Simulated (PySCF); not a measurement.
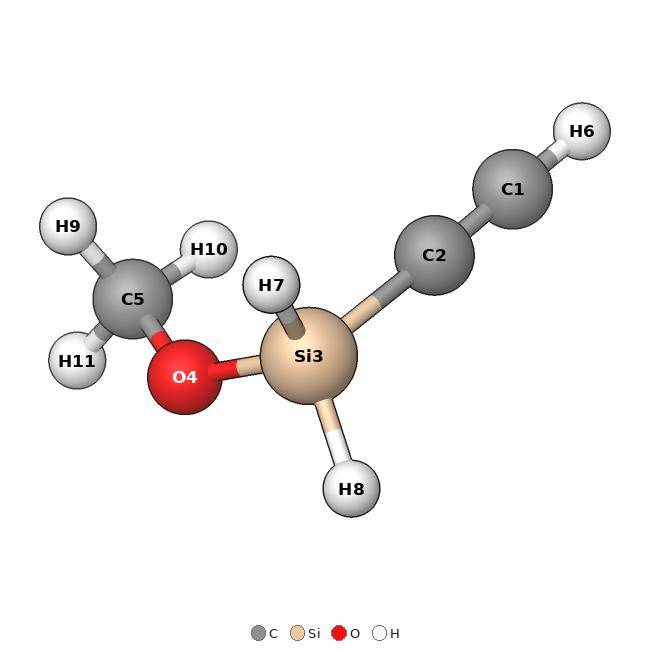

Geometry: a distorted geometry made from a computed GFN2-xTB structure, not a minimum. Electric field gradients from the ground-state density, B3LYP/pcJ-1 (PySCF 2.14.0), non-relativistic apart from any core potentials.

Give the largest field-gradient component, the quadrupole coupling constant and the asymmetry for 17O at O4 (Q = −25.6 mb).

| atom | V_zz (a.u.) | e²qQ/h (MHz) | η |
| --- | --- | --- | --- |
| O4 | 1.735 | −10.43 | 0.38 |

Cost: the B3LYP/pcJ-1 indirect spin-spin coupling run behind this (11 atoms in its input) took 22 s on one thread (processor not recorded).
